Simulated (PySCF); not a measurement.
CH8Cl2GeSi2

| atom | x (Å) | y (Å) | z (Å) |
| --- | --- | --- | --- |
| C | -0.4003 | 1.8458 | -0.4857 |
| Si | -0.1682 | 0.2269 | 0.5008 |
| Cl | -0.4311 | 0.6881 | 2.4790 |
| Ge | 2.0904 | -0.4469 | 0.2981 |
| Si | -1.7239 | -1.4088 | -0.0972 |
| Cl | -1.3579 | -1.9017 | -2.0250 |
| H | -1.3997 | 2.2549 | -0.3627 |
| H | 0.3084 | 2.6049 | -0.1615 |
| H | -0.2410 | 1.6760 | -1.5473 |
| H | 2.4435 | -1.6552 | 1.1112 |
| H | 3.1133 | 0.5659 | 0.7197 |
| H | 2.5050 | -0.8186 | -1.0929 |
| H | -1.6153 | -2.6481 | 0.6764 |
| H | -3.1237 | -0.9835 | -0.0351 |

Geometry: GFN2-xTB.

Level of theory: wB97X-D/def2-SVPD, SCF density, gas phase (PySCF).

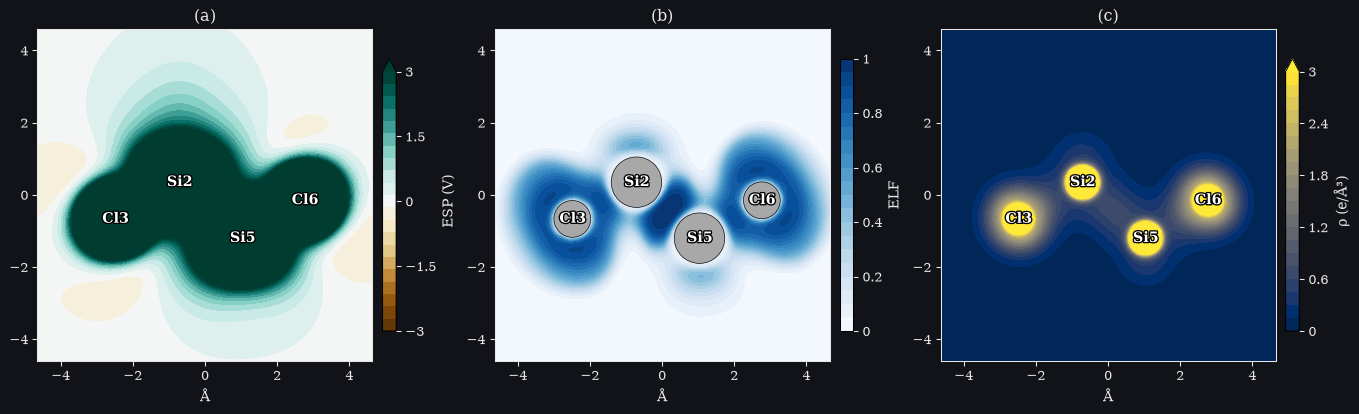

Figure 1. (a) molecular electrostatic potential; (b) ELF; (c) total electron density on the plane of atoms Cl3, Si2 and Si5. Grey discs cover the atomic cores in the ELF map.

Question: Read the bonding off the picture.

Answer:
- Atoms in the plane: Si and Cl.
- Si–Cl (2.02 Å): the density is about 0.91 e/Å³ at the midpoint; the ELF peaks at about 0.90 between the atoms: a shared but strongly polarised pair.
- Si–Si (2.34 Å): the density is about 0.68 e/Å³ at the midpoint; the ELF peaks at about 1 between the atoms; a covalent bond.
- The ELF also peaks beside Cl3 and Cl6, away from the bonds: lone-pair regions.
- In this plane, outside the dense part of the molecule, the potential is most negative (−0.4 V) near Cl3.

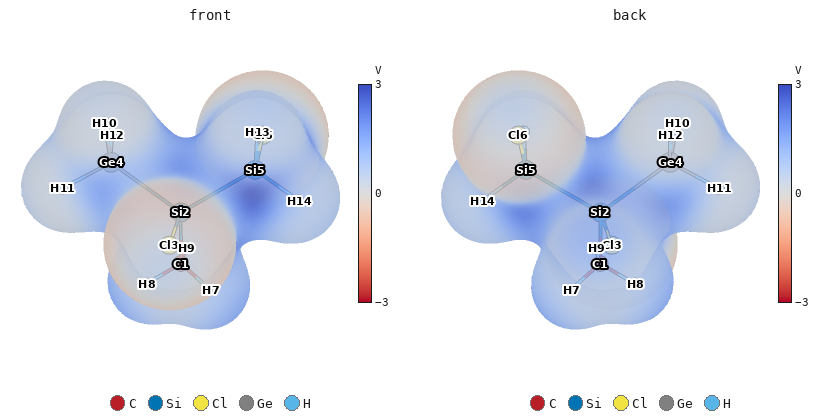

Figure 2. The electrostatic potential painted on the density surface at 0.004 e/bohr³, seen from the front and from behind; red is negative and blue positive.

Question: Where is the surface potential most negative and most positive?

Answer: The most negative region (about −0.4 V) lies over Cl3 and Cl6, the most positive (about +2.3 V) over Si5. Cl3 shows a σ-hole: about +0.4 V at the tip opposite its bond, against about −0.2 V on its flanks. Cl6 shows a σ-hole: about +0.4 V at the tip opposite its bond, against about −0.2 V on its flanks.

Question: How polar is the molecule by this calculation?

Answer: Its dipole moment is 1.04 D.

The TDDFT wB97X-D/def2-SVPD run behind this (14 atoms in its input) needed 1.9 min on one thread of Arm Neoverse N1, with a peak memory of 0.98 GiB. The host was shared with other jobs.
